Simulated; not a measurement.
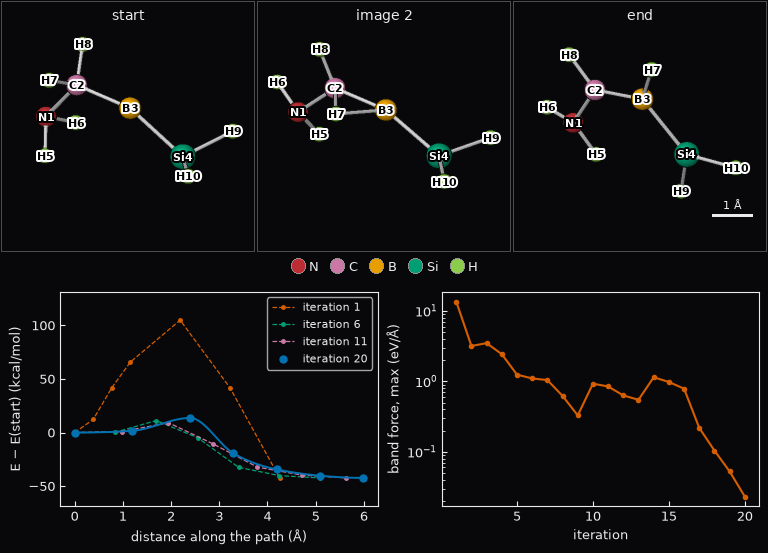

NEB run on CH₆BNSi. Images are numbered from 0 (start) to 6 (end). The plot follows the band through its iterations. A ball-and-stick model, seen from a free direction.

The calculation used an electronic-structure code, UKS PBE-D4/STO-3G. Settings: 5 movable images; climbing image; force threshold 0.03 eV/Å; iteration limit 60; starting path through a guess of the saddle point.

> How did the profile develop, and is the result final?

The result is final at these settings. The band converged in 20 iterations. The largest component of the band force went from 14 to 0.023 eV/Å. The climbing image converged on the top of the path. Its vibrational analysis gives one imaginary mode (916i cm⁻¹), as a transition state must have. The first iteration put the highest image at 104.9 kcal/mol. Forward barrier 13.6 kcal/mol, backward barrier 55.9 kcal/mol, with image 2 at the top; the reaction energy is −42.3 kcal/mol.

Limits of the set-up: STO-3G is a minimal basis, so the numbers are rough.

Cost: 3.9 min on 1 thread of Arm Neoverse V1 (shared host), peak memory 0.11 GiB.
